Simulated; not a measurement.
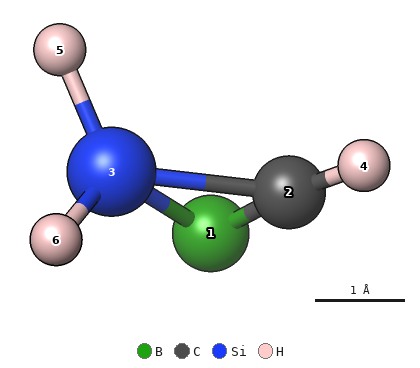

Figure 1. The structure as given in the input (ball-and-stick view, seen at a tilt; atoms are numbered from 1 in the order of the input). Bond lengths as drawn: B–C 1.36 Å, B–Si 1.85 Å, C–H 1.09 Å, C–Si 2.05 Å and H–Si 1.49 Å.

Molecular dynamics of CH₃BSi (part 1 of 3)

System: CH₃BSi.
Method: RKS B3LYP-D4/def2-SVP.

It belongs to a series of runs on one base structure; here: dynamics from the start. Figures and captions count atoms from 1; the log counts them from 0 in places.

Input file
```yaml
crystal:
  periodic: [false, false, false]
  atoms:
    - { symbol: B, position_ang: [-1.309731, -0.605077, -0.031978] }
    - { symbol: C, position_ang: [-0.119732, -1.25767, 0.021214] }
    - { symbol: Si, position_ang: [-0.098488, 0.788374, -0.019144] }
    - { symbol: H, position_ang: [0.718295, -1.945588, 0.063256] }
    - { symbol: H, position_ang: [0.445443, 1.485785, -1.222213] }
    - { symbol: H, position_ang: [0.364214, 1.534187, 1.188865] }
basis:
  gaussian: { orbitals: def2-SVP }
hamiltonian:
  xc: b3lyp
  dispersion: d4
md:
  timestep: 0.5
  n_steps: 250
  ensemble: nvt_langevin
  temperature: 300.0
  initial_velocities: maxwell_boltzmann
  seed: 76163
  friction: 0.01
```

Run on 1 thread of AMD EPYC (Zen 3), 64 GiB of memory available, shared host.

Run as:
```bash
dft run input.yaml --threads 1 --pin off --max-ram 2048MiB --backend cpu --events-out ev --progress --plain --runs-dir out
```

Log
```
Engine: dft, x86_64-unknown-linux-gnu
Functional definition: B3LYP
  parameter a0 = 0.2
  parameter ax = 0.72
  parameter ac = 0.81
  exchange = (1 - a0 - ax)*slater_x + ax*b88_x + a0*exact_x
  correlation = (1 - ac)*vwn_rpa_c + ac*lyp_c
665 factors; integrals over basis functions are off by at most 3.3e-4 eV
mean field evaluation 1: about -9626.2037 eV, gradient 4.9e1 eV
mean field evaluation 2: about -9611.9074 eV, gradient 7.8e1 eV
mean field evaluation 4: about -9632.5400 eV, gradient 8.5e0 eV
mean field evaluation 8: about -9632.7715 eV, gradient 6.3e-2 eV
mean field -9632.77153953 eV, -353.9978247506 hartree, gradient 4.9e-5 eV, S^2 0.000000; 0 other end points of the search recorded, 0 dependent functions left out
the calculation of the forces begins
reference -9632.77175337 eV, -353.9978326090 hartree; 14, 14 occupied and 47, 47 virtual orbitals, 665 factors
md step     0: t =     0.00 fs  T =   250.0 K  F+E_penalty+E_count = -9632.94870049 eV  E_kin = 0.193890 eV  (26 SCF iters)
these checks for a lower state are left out or cut short: starts, cluster_reference, orbital_swaps, neighbouring_geometries, increment
665 factors; integrals over basis functions are off by at most 3.3e-4 eV
mean field evaluation 16: about -9632.7690 eV, gradient 4.6e-1 eV
mean field -9632.76949112 eV, -353.9977494729 hartree, gradient 3.2e-5 eV, S^2 0.000000; 0 other end points of the search recorded, 0 dependent functions left out
the calculation of the forces begins
reference -9632.76970489 eV, -353.9977573289 hartree; 14, 14 occupied and 47, 47 virtual orbitals, 665 factors
md step     1: t =     0.50 fs  T =   239.3 K  F+E_penalty+E_count = -9632.94678734 eV  E_kin = 0.185615 eV  (25 SCF iters, 3 dispersion substeps)
[... from here on the SCF iterations and repeated set-up lines of each step are left out, up to the last step ...]
md step     2: t =     1.00 fs  T =   230.6 K  F+E_penalty+E_count = -9632.94165453 eV  E_kin = 0.178871 eV  (25 SCF iters, 3 dispersion substeps)
md step     3: t =     1.50 fs  T =   218.3 K  F+E_penalty+E_count = -9632.93447584 eV  E_kin = 0.169304 eV  (25 SCF iters, 3 dispersion substeps)
md step     4: t =     2.00 fs  T =   213.5 K  F+E_penalty+E_count = -9632.92644882 eV  E_kin = 0.165588 eV  (26 SCF iters, 3 dispersion substeps)
md step     5: t =     2.50 fs  T =   199.2 K  F+E_penalty+E_count = -9632.91808519 eV  E_kin = 0.154514 eV  (25 SCF iters, 3 dispersion substeps)
md step     6: t =     3.00 fs  T =   199.6 K  F+E_penalty+E_count = -9632.90923614 eV  E_kin = 0.154781 eV  (23 SCF iters, 3 dispersion substeps)
md step     7: t =     3.50 fs  T =   184.7 K  F+E_penalty+E_count = -9632.89937295 eV  E_kin = 0.143217 eV  (23 SCF iters, 3 dispersion substeps)
md step     8: t =     4.00 fs  T =   171.5 K  F+E_penalty+E_count = -9632.88880541 eV  E_kin = 0.133031 eV  (24 SCF iters, 3 dispersion substeps)
md step     9: t =     4.50 fs  T =   162.1 K  F+E_penalty+E_count = -9632.87768668 eV  E_kin = 0.125707 eV  (23 SCF iters, 3 dispersion substeps)
md step    10: t =     5.00 fs  T =   147.9 K  F+E_penalty+E_count = -9632.86597570 eV  E_kin = 0.114682 eV  (24 SCF iters, 3 dispersion substeps)
md step    11: t =     5.50 fs  T =   146.7 K  F+E_penalty+E_count = -9632.85329018 eV  E_kin = 0.113771 eV  (23 SCF iters, 3 dispersion substeps)
md step    12: t =     6.00 fs  T =   120.2 K  F+E_penalty+E_count = -9632.83971267 eV  E_kin = 0.093189 eV  (23 SCF iters, 3 dispersion substeps)
md step    13: t =     6.50 fs  T =   106.3 K  F+E_penalty+E_count = -9632.82591890 eV  E_kin = 0.082478 eV  (24 SCF iters, 3 dispersion substeps)
md step    14: t =     7.00 fs  T =    84.2 K  F+E_penalty+E_count = -9632.81375479 eV  E_kin = 0.065335 eV  (23 SCF iters, 3 dispersion substeps)
md step    15: t =     7.50 fs  T =    70.0 K  F+E_penalty+E_count = -9632.80603815 eV  E_kin = 0.054302 eV  (24 SCF iters, 3 dispersion substeps)
md step    16: t =     8.00 fs  T =    73.1 K  F+E_penalty+E_count = -9632.80294320 eV  E_kin = 0.056656 eV  (23 SCF iters, 3 dispersion substeps)
md step    17: t =     8.50 fs  T =    83.8 K  F+E_penalty+E_count = -9632.80342971 eV  E_kin = 0.064964 eV  (24 SCF iters, 3 dispersion substeps)
md step    18: t =     9.00 fs  T =    86.6 K  F+E_penalty+E_count = -9632.80477611 eV  E_kin = 0.067182 eV  (24 SCF iters, 3 dispersion substeps)
md step    19: t =     9.50 fs  T =    78.8 K  F+E_penalty+E_count = -9632.80588251 eV  E_kin = 0.061089 eV  (24 SCF iters, 3 dispersion substeps)
md step    20: t =    10.00 fs  T =    85.1 K  F+E_penalty+E_count = -9632.80694478 eV  E_kin = 0.065986 eV  (23 SCF iters, 3 dispersion substeps)
md step    21: t =    10.50 fs  T =    93.8 K  F+E_penalty+E_count = -9632.80794973 eV  E_kin = 0.072769 eV  (26 SCF iters, 3 dispersion substeps)
md step    22: t =    11.00 fs  T =   113.2 K  F+E_penalty+E_count = -9632.80932443 eV  E_kin = 0.087775 eV  (23 SCF iters, 3 dispersion substeps)
md step    23: t =    11.50 fs  T =   101.1 K  F+E_penalty+E_count = -9632.81149283 eV  E_kin = 0.078390 eV  (23 SCF iters, 3 dispersion substeps)
md step    24: t =    12.00 fs  T =    98.9 K  F+E_penalty+E_count = -9632.81566936 eV  E_kin = 0.076704 eV  (24 SCF iters, 3 dispersion substeps)
md step    25: t =    12.50 fs  T =    97.1 K  F+E_penalty+E_count = -9632.82262717 eV  E_kin = 0.075313 eV  (24 SCF iters, 3 dispersion substeps)
md step    26: t =    13.00 fs  T =   107.5 K  F+E_penalty+E_count = -9632.83213765 eV  E_kin = 0.083342 eV  (24 SCF iters, 3 dispersion substeps)
md step    27: t =    13.50 fs  T =   118.3 K  F+E_penalty+E_count = -9632.84277170 eV  E_kin = 0.091729 eV  (23 SCF iters, 3 dispersion substeps)
md step    28: t =    14.00 fs  T =   129.4 K  F+E_penalty+E_count = -9632.85293719 eV  E_kin = 0.100332 eV  (27 SCF iters, 3 dispersion substeps)
md step    29: t =    14.50 fs  T =   143.5 K  F+E_penalty+E_count = -9632.86155785 eV  E_kin = 0.111331 eV  (27 SCF iters, 3 dispersion substeps)
md step    30: t =    15.00 fs  T =   161.0 K  F+E_penalty+E_count = -9632.86803136 eV  E_kin = 0.124875 eV  (27 SCF iters, 3 dispersion substeps)
md step    31: t =    15.50 fs  T =   176.0 K  F+E_penalty+E_count = -9632.87281525 eV  E_kin = 0.136524 eV  (27 SCF iters, 3 dispersion substeps)
md step    32: t =    16.00 fs  T =   183.3 K  F+E_penalty+E_count = -9632.87618143 eV  E_kin = 0.142147 eV  (27 SCF iters, 3 dispersion substeps)
md step    33: t =    16.50 fs  T =   174.5 K  F+E_penalty+E_count = -9632.87883943 eV  E_kin = 0.135337 eV  (25 SCF iters, 3 dispersion substeps)
md step    34: t =    17.00 fs  T =   182.5 K  F+E_penalty+E_count = -9632.88209252 eV  E_kin = 0.141574 eV  (24 SCF iters, 3 dispersion substeps)
md step    35: t =    17.50 fs  T =   173.0 K  F+E_penalty+E_count = -9632.88509937 eV  E_kin = 0.134147 eV  (24 SCF iters, 3 dispersion substeps)
md step    36: t =    18.00 fs  T =   189.5 K  F+E_penalty+E_count = -9632.88725096 eV  E_kin = 0.146954 eV  (23 SCF iters, 3 dispersion substeps)
md step    37: t =    18.50 fs  T =   200.7 K  F+E_penalty+E_count = -9632.88874569 eV  E_kin = 0.155618 eV  (23 SCF iters, 3 dispersion substeps)
md step    38: t =    19.00 fs  T =   198.5 K  F+E_penalty+E_count = -9632.88857694 eV  E_kin = 0.153928 eV  (27 SCF iters, 3 dispersion substeps)
md step    39: t =    19.50 fs  T =   197.6 K  F+E_penalty+E_count = -9632.88545421 eV  E_kin = 0.153243 eV  (27 SCF iters, 3 dispersion substeps)
md step    40: t =    20.00 fs  T =   206.7 K  F+E_penalty+E_count = -9632.87886555 eV  E_kin = 0.160305 eV  (27 SCF iters, 3 dispersion substeps)
md step    41: t =    20.50 fs  T =   194.0 K  F+E_penalty+E_count = -9632.86976013 eV  E_kin = 0.150485 eV  (25 SCF iters, 3 dispersion substeps)
md step    42: t =    21.00 fs  T =   198.5 K  F+E_penalty+E_count = -9632.85996428 eV  E_kin = 0.153911 eV  (26 SCF iters, 3 dispersion substeps)
md step    43: t =    21.50 fs  T =   197.3 K  F+E_penalty+E_count = -9632.85008336 eV  E_kin = 0.153054 eV  (23 SCF iters, 3 dispersion substeps)
md step    44: t =    22.00 fs  T =   197.4 K  F+E_penalty+E_count = -9632.84146391 eV  E_kin = 0.153105 eV  (24 SCF iters, 3 dispersion substeps)
md step    45: t =    22.50 fs  T =   175.0 K  F+E_penalty+E_count = -9632.83539822 eV  E_kin = 0.135703 eV  (23 SCF iters, 3 dispersion substeps)
md step    46: t =    23.00 fs  T =   155.1 K  F+E_penalty+E_count = -9632.83123249 eV  E_kin = 0.120319 eV  (24 SCF iters, 3 dispersion substeps)
md step    47: t =    23.50 fs  T =   138.2 K  F+E_penalty+E_count = -9632.82809960 eV  E_kin = 0.107195 eV  (23 SCF iters, 3 dispersion substeps)
md step    48: t =    24.00 fs  T =   134.4 K  F+E_penalty+E_count = -9632.82541000 eV  E_kin = 0.104212 eV  (24 SCF iters, 3 dispersion substeps)
md step    49: t =    24.50 fs  T =   132.2 K  F+E_penalty+E_count = -9632.82257264 eV  E_kin = 0.102501 eV  (24 SCF iters, 3 dispersion substeps)
md step    50: t =    25.00 fs  T =   133.0 K  F+E_penalty+E_count = -9632.81940242 eV  E_kin = 0.103178 eV  (26 SCF iters, 3 dispersion substeps)
md step    51: t =    25.50 fs  T =   129.5 K  F+E_penalty+E_count = -9632.81567739 eV  E_kin = 0.100460 eV  (27 SCF iters, 3 dispersion substeps)
md step    52: t =    26.00 fs  T =   130.0 K  F+E_penalty+E_count = -9632.81141368 eV  E_kin = 0.100790 eV  (27 SCF iters, 3 dispersion substeps)
md step    53: t =    26.50 fs  T =   119.8 K  F+E_penalty+E_count = -9632.80709792 eV  E_kin = 0.092935 eV  (24 SCF iters, 3 dispersion substeps)
md step    54: t =    27.00 fs  T =   103.0 K  F+E_penalty+E_count = -9632.80513272 eV  E_kin = 0.079873 eV  (24 SCF iters, 3 dispersion substeps)
md step    55: t =    27.50 fs  T =   109.9 K  F+E_penalty+E_count = -9632.80864241 eV  E_kin = 0.085256 eV  (22 SCF iters, 3 dispersion substeps)
md step    56: t =    28.00 fs  T =   114.0 K  F+E_penalty+E_count = -9632.81806851 eV  E_kin = 0.088381 eV  (23 SCF iters, 3 dispersion substeps)
md step    57: t =    28.50 fs  T =   124.4 K  F+E_penalty+E_count = -9632.83197820 eV  E_kin = 0.096482 eV  (23 SCF iters, 3 dispersion substeps)
md step    58: t =    29.00 fs  T =   150.3 K  F+E_penalty+E_count = -9632.84689256 eV  E_kin = 0.116564 eV  (27 SCF iters, 3 dispersion substeps)
md step    59: t =    29.50 fs  T =   165.7 K  F+E_penalty+E_count = -9632.85985438 eV  E_kin = 0.128488 eV  (27 SCF iters, 3 dispersion substeps)
md step    60: t =    30.00 fs  T =   163.0 K  F+E_penalty+E_count = -9632.86928877 eV  E_kin = 0.126453 eV  (26 SCF iters, 3 dispersion substeps)
md step    61: t =    30.50 fs  T =   172.4 K  F+E_penalty+E_count = -9632.87549352 eV  E_kin = 0.133710 eV  (25 SCF iters, 3 dispersion substeps)
md step    62: t =    31.00 fs  T =   181.3 K  F+E_penalty+E_count = -9632.87842185 eV  E_kin = 0.140616 eV  (25 SCF iters, 3 dispersion substeps)
md step    63: t =    31.50 fs  T =   158.7 K  F+E_penalty+E_count = -9632.87968899 eV  E_kin = 0.123087 eV  (26 SCF iters, 3 dispersion substeps)
md step    64: t =    32.00 fs  T =   148.9 K  F+E_penalty+E_count = -9632.88256912 eV  E_kin = 0.115477 eV  (26 SCF iters, 3 dispersion substeps)
md step    65: t =    32.50 fs  T =   152.0 K  F+E_penalty+E_count = -9632.88720498 eV  E_kin = 0.117889 eV  (24 SCF iters, 3 dispersion substeps)
md step    66: t =    33.00 fs  T =   156.5 K  F+E_penalty+E_count = -9632.89306727 eV  E_kin = 0.121348 eV  (24 SCF iters, 3 dispersion substeps)
md step    67: t =    33.50 fs  T =   160.1 K  F+E_penalty+E_count = -9632.90029507 eV  E_kin = 0.124150 eV  (24 SCF iters, 3 dispersion substeps)
md step    68: t =    34.00 fs  T =   170.8 K  F+E_penalty+E_count = -9632.90731728 eV  E_kin = 0.132487 eV  (24 SCF iters, 3 dispersion substeps)
md step    69: t =    34.50 fs  T =   195.4 K  F+E_penalty+E_count = -9632.91332684 eV  E_kin = 0.151529 eV  (26 SCF iters, 3 dispersion substeps)
md step    70: t =    35.00 fs  T =   195.2 K  F+E_penalty+E_count = -9632.91846723 eV  E_kin = 0.151422 eV  (25 SCF iters, 3 dispersion substeps)
md step    71: t =    35.50 fs  T =   206.0 K  F+E_penalty+E_count = -9632.92105135 eV  E_kin = 0.159727 eV  (25 SCF iters, 3 dispersion substeps)
md step    72: t =    36.00 fs  T =   207.3 K  F+E_penalty+E_count = -9632.91814617 eV  E_kin = 0.160762 eV  (26 SCF iters, 3 dispersion substeps)
md step    73: t =    36.50 fs  T =   200.2 K  F+E_penalty+E_count = -9632.90756001 eV  E_kin = 0.155237 eV  (26 SCF iters, 3 dispersion substeps)
md step    74: t =    37.00 fs  T =   186.5 K  F+E_penalty+E_count = -9632.89066516 eV  E_kin = 0.144676 eV  (26 SCF iters, 3 dispersion substeps)
md step    75: t =    37.50 fs  T =   166.2 K  F+E_penalty+E_count = -9632.87056966 eV  E_kin = 0.128912 eV  (26 SCF iters, 3 dispersion substeps)
md step    76: t =    38.00 fs  T =   143.1 K  F+E_penalty+E_count = -9632.85213293 eV  E_kin = 0.110979 eV  (23 SCF iters, 3 dispersion substeps)
md step    77: t =    38.50 fs  T =   131.2 K  F+E_penalty+E_count = -9632.84089964 eV  E_kin = 0.101749 eV  (23 SCF iters, 3 dispersion substeps)
md step    78: t =    39.00 fs  T =   131.6 K  F+E_penalty+E_count = -9632.83876122 eV  E_kin = 0.102092 eV  (23 SCF iters, 3 dispersion substeps)
md step    79: t =    39.50 fs  T =   159.6 K  F+E_penalty+E_count = -9632.84396851 eV  E_kin = 0.123761 eV  (25 SCF iters, 3 dispersion substeps)
md step    80: t =    40.00 fs  T =   154.3 K  F+E_penalty+E_count = -9632.85079617 eV  E_kin = 0.119640 eV  (25 SCF iters, 3 dispersion substeps)
md step    81: t =    40.50 fs  T =   160.1 K  F+E_penalty+E_count = -9632.85344427 eV  E_kin = 0.124204 eV  (24 SCF iters, 3 dispersion substeps)
md step    82: t =    41.00 fs  T =   155.9 K  F+E_penalty+E_count = -9632.84836498 eV  E_kin = 0.120922 eV  (24 SCF iters, 3 dispersion substeps)
md step    83: t =    41.50 fs  T =   156.8 K  F+E_penalty+E_count = -9632.83582549 eV  E_kin = 0.121638 eV  (26 SCF iters, 3 dispersion substeps)
md step    84: t =    42.00 fs  T =   134.8 K  F+E_penalty+E_count = -9632.81832503 eV  E_kin = 0.104563 eV  (25 SCF iters, 3 dispersion substeps)
md step    85: t =    42.50 fs  T =   110.5 K  F+E_penalty+E_count = -9632.80184629 eV  E_kin = 0.085689 eV  (26 SCF iters, 3 dispersion substeps)
md step    86: t =    43.00 fs  T =    89.8 K  F+E_penalty+E_count = -9632.79142831 eV  E_kin = 0.069623 eV  (23 SCF iters, 3 dispersion substeps)
md step    87: t =    43.50 fs  T =    97.7 K  F+E_penalty+E_count = -9632.78976784 eV  E_kin = 0.075779 eV  (24 SCF iters, 3 dispersion substeps)
md step    88: t =    44.00 fs  T =   113.2 K  F+E_penalty+E_count = -9632.79591150 eV  E_kin = 0.087817 eV  (24 SCF iters, 3 dispersion substeps)
md step    89: t =    44.50 fs  T =   126.7 K  F+E_penalty+E_count = -9632.80684136 eV  E_kin = 0.098263 eV  (26 SCF iters, 3 dispersion substeps)
md step    90: t =    45.00 fs  T =   141.0 K  F+E_penalty+E_count = -9632.81928111 eV  E_kin = 0.109364 eV  (26 SCF iters, 3 dispersion substeps)
md step    91: t =    45.50 fs  T =   157.3 K  F+E_penalty+E_count = -9632.83000063 eV  E_kin = 0.122030 eV  (26 SCF iters, 3 dispersion substeps)
md step    92: t =    46.00 fs  T =   161.4 K  F+E_penalty+E_count = -9632.83607114 eV  E_kin = 0.125161 eV  (26 SCF iters, 3 dispersion substeps)
md step    93: t =    46.50 fs  T =   157.6 K  F+E_penalty+E_count = -9632.83452580 eV  E_kin = 0.122192 eV  (25 SCF iters, 3 dispersion substeps)
md step    94: t =    47.00 fs  T =   130.4 K  F+E_penalty+E_count = -9632.82793721 eV  E_kin = 0.101113 eV  (25 SCF iters, 3 dispersion substeps)
md step    95: t =    47.50 fs  T =   132.2 K  F+E_penalty+E_count = -9632.82205851 eV  E_kin = 0.102564 eV  (25 SCF iters, 3 dispersion substeps)
md step    96: t =    48.00 fs  T =   141.6 K  F+E_penalty+E_count = -9632.82001731 eV  E_kin = 0.109842 eV  (27 SCF iters, 3 dispersion substeps)
md step    97: t =    48.50 fs  T =   149.2 K  F+E_penalty+E_count = -9632.82484350 eV  E_kin = 0.115716 eV  (27 SCF iters, 3 dispersion substeps)
md step    98: t =    49.00 fs  T =   159.2 K  F+E_penalty+E_count = -9632.83770696 eV  E_kin = 0.123490 eV  (27 SCF iters, 3 dispersion substeps)
md step    99: t =    49.50 fs  T =   183.3 K  F+E_penalty+E_count = -9632.85541223 eV  E_kin = 0.142159 eV  (26 SCF iters, 3 dispersion substeps)
md step   100: t =    50.00 fs  T =   193.9 K  F+E_penalty+E_count = -9632.87271470 eV  E_kin = 0.150356 eV  (25 SCF iters, 3 dispersion substeps)
md step   101: t =    50.50 fs  T =   228.5 K  F+E_penalty+E_count = -9632.88491218 eV  E_kin = 0.177221 eV  (25 SCF iters, 3 dispersion substeps)
md step   102: t =    51.00 fs  T =   247.7 K  F+E_penalty+E_count = -9632.88860102 eV  E_kin = 0.192096 eV  (25 SCF iters, 3 dispersion substeps)
md step   103: t =    51.50 fs  T =   242.0 K  F+E_penalty+E_count = -9632.88406866 eV  E_kin = 0.187723 eV  (26 SCF iters, 3 dispersion substeps)
md step   104: t =    52.00 fs  T =   235.1 K  F+E_penalty+E_count = -9632.87484165 eV  E_kin = 0.182362 eV  (25 SCF iters, 3 dispersion substeps)
md step   105: t =    52.50 fs  T =   217.7 K  F+E_penalty+E_count = -9632.86536888 eV  E_kin = 0.168826 eV  (25 SCF iters, 3 dispersion substeps)
md step   106: t =    53.00 fs  T =   201.0 K  F+E_penalty+E_count = -9632.85822774 eV  E_kin = 0.155868 eV  (26 SCF iters, 3 dispersion substeps)
md step   107: t =    53.50 fs  T =   188.5 K  F+E_penalty+E_count = -9632.85357453 eV  E_kin = 0.146228 eV  (23 SCF iters, 3 dispersion substeps)
md step   108: t =    54.00 fs  T =   198.4 K  F+E_penalty+E_count = -9632.85202951 eV  E_kin = 0.153852 eV  (23 SCF iters, 3 dispersion substeps)
md step   109: t =    54.50 fs  T =   213.1 K  F+E_penalty+E_count = -9632.85388400 eV  E_kin = 0.165296 eV  (27 SCF iters, 3 dispersion substeps)
md step   110: t =    55.00 fs  T =   235.8 K  F+E_penalty+E_count = -9632.85650526 eV  E_kin = 0.182860 eV  (26 SCF iters, 3 dispersion substeps)
md step   111: t =    55.50 fs  T =   239.6 K  F+E_penalty+E_count = -9632.85750183 eV  E_kin = 0.185829 eV  (25 SCF iters, 3 dispersion substeps)
md step   112: t =    56.00 fs  T =   261.1 K  F+E_penalty+E_count = -9632.85493055 eV  E_kin = 0.202488 eV  (25 SCF iters, 3 dispersion substeps)
md step   113: t =    56.50 fs  T =   255.8 K  F+E_penalty+E_count = -9632.84725895 eV  E_kin = 0.198421 eV  (25 SCF iters, 3 dispersion substeps)
md step   114: t =    57.00 fs  T =   243.2 K  F+E_penalty+E_count = -9632.83366762 eV  E_kin = 0.188614 eV  (25 SCF iters, 3 dispersion substeps)
md step   115: t =    57.50 fs  T =   229.7 K  F+E_penalty+E_count = -9632.81544034 eV  E_kin = 0.178177 eV  (25 SCF iters, 3 dispersion substeps)
md step   116: t =    58.00 fs  T =   206.6 K  F+E_penalty+E_count = -9632.79600879 eV  E_kin = 0.160200 eV  (27 SCF iters, 3 dispersion substeps)
md step   117: t =    58.50 fs  T =   177.2 K  F+E_penalty+E_count = -9632.78105443 eV  E_kin = 0.137458 eV  (27 SCF iters, 3 dispersion substeps)
md step   118: t =    59.00 fs  T =   175.8 K  F+E_penalty+E_count = -9632.77646489 eV  E_kin = 0.136376 eV  (25 SCF iters, 3 dispersion substeps)
md step   119: t =    59.50 fs  T =   195.1 K  F+E_penalty+E_count = -9632.78279232 eV  E_kin = 0.151337 eV  (24 SCF iters, 3 dispersion substeps)
md step   120: t =    60.00 fs  T =   207.9 K  F+E_penalty+E_count = -9632.79565040 eV  E_kin = 0.161237 eV  (27 SCF iters, 3 dispersion substeps)
md step   121: t =    60.50 fs  T =   232.2 K  F+E_penalty+E_count = -9632.81026107 eV  E_kin = 0.180051 eV  (27 SCF iters, 3 dispersion substeps)
md step   122: t =    61.00 fs  T =   249.6 K  F+E_penalty+E_count = -9632.82275034 eV  E_kin = 0.193545 eV  (27 SCF iters, 3 dispersion substeps)
md step   123: t =    61.50 fs  T =   253.3 K  F+E_penalty+E_count = -9632.83027633 eV  E_kin = 0.196487 eV  (27 SCF iters, 3 dispersion substeps)
md step   124: t =    62.00 fs  T =   247.1 K  F+E_penalty+E_count = -9632.83307233 eV  E_kin = 0.191650 eV  (27 SCF iters, 3 dispersion substeps)
```

Time and hardware: the B3LYP-D4/def2-SVP dynamics run behind this (6 atoms in its input) needed 4.5 min (wall time) on one thread of AMD EPYC 7R13 (Zen 3). The machine was shared with other jobs. The program was a development build.
